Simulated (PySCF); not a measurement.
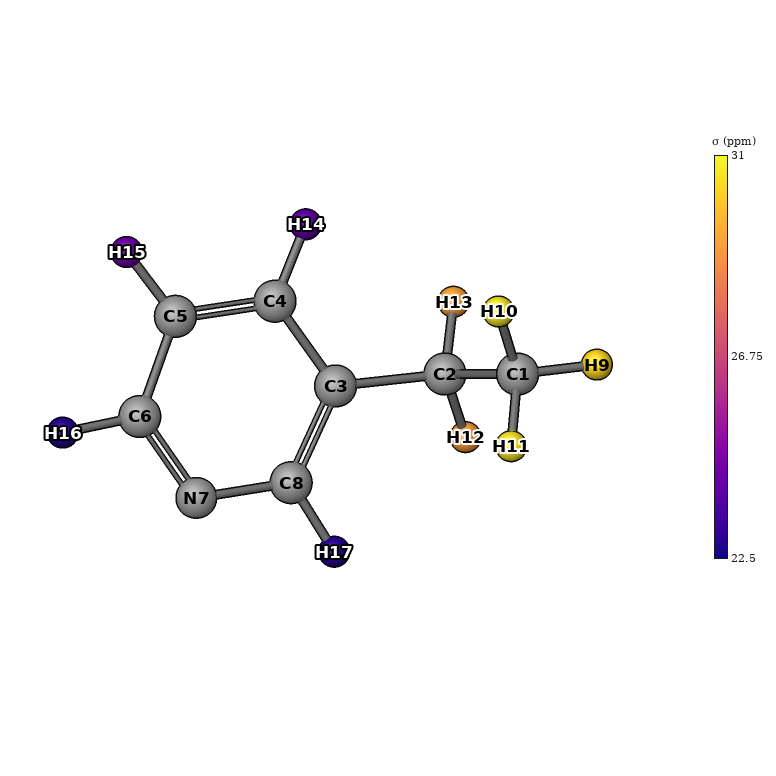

Atoms are coloured by their isotropic NMR shieldings (H only, the others grey). Geometry: an end point of a reaction path computed with GFN2-xTB. Level of theory: GIAO PBE0/pcSseg-1 NMR shielding, non-relativistic, gas phase (PySCF 2.14.0).

### Which H atom is the most shielded (lowest chemical shift)?

H10 (30.64 ppm).

### Which H atom is the least shielded (highest chemical shift)?

H17 (22.86 ppm).

### How wide is the range of H shifts?

7.78 ppm.

Give the isotropic NMR shieldings of the H atoms atom by atom.

```csv
atom,σ (ppm)
H9,30.29
H10,30.64
H11,30.59
H12,29.01
H13,29.18
H14,23.99
H15,24.34
H16,22.88
H17,22.86
```

The PBE0/pcSseg-1 NMR shielding run behind this (17 atoms in its input) took 18 s of wall time on one thread of Arm Neoverse V2, with a peak memory of 0.83 GiB. The host was shared with other jobs, which can slow a run.
